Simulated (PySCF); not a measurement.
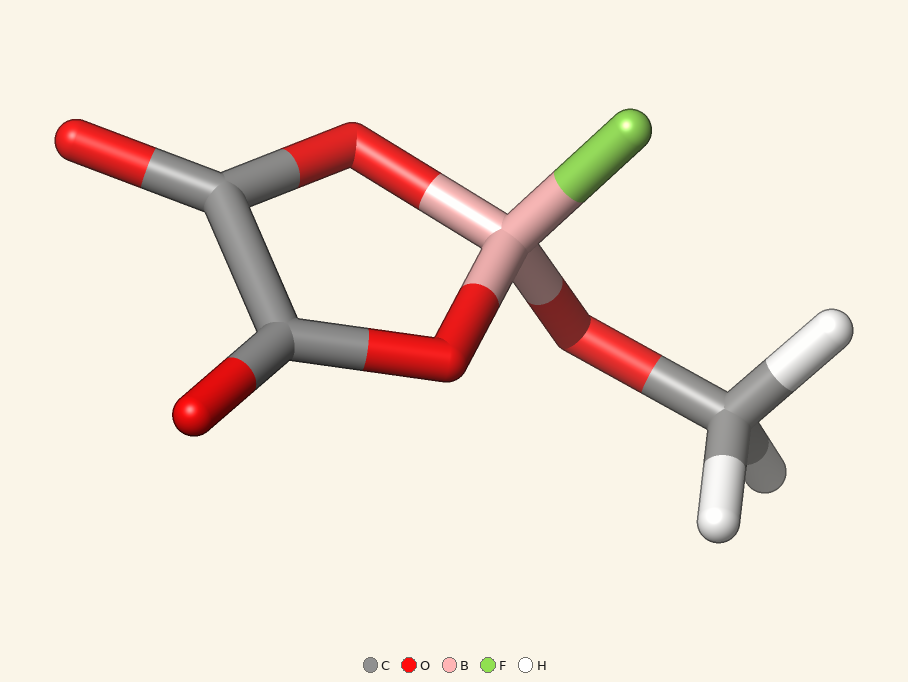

State: charge −1, singlet. The geometry was computed by an optimisation with GFN2-xTB. No frequency run is at hand to confirm it as a minimum. Method: PBE0/def2-SVPD, gas phase (PySCF 2.14.0).

### What is the HOMO energy (Kohn–Sham orbital)?

−3.66 eV.

### Give the mean static polarisability at this level.

70.8 bohr³.

The geometry is semi-empirical. Around B such bond lengths and angles can be off by a tenth of an ångström or more and by several degrees, and values that hang on the shape move with them.

The TDDFT PBE0/def2-SVPD run behind this (13 atoms in its input) took 54 s of wall time on one thread of Arm Neoverse V1, with a peak memory of 0.95 GiB. The host was shared, so the time is rough.
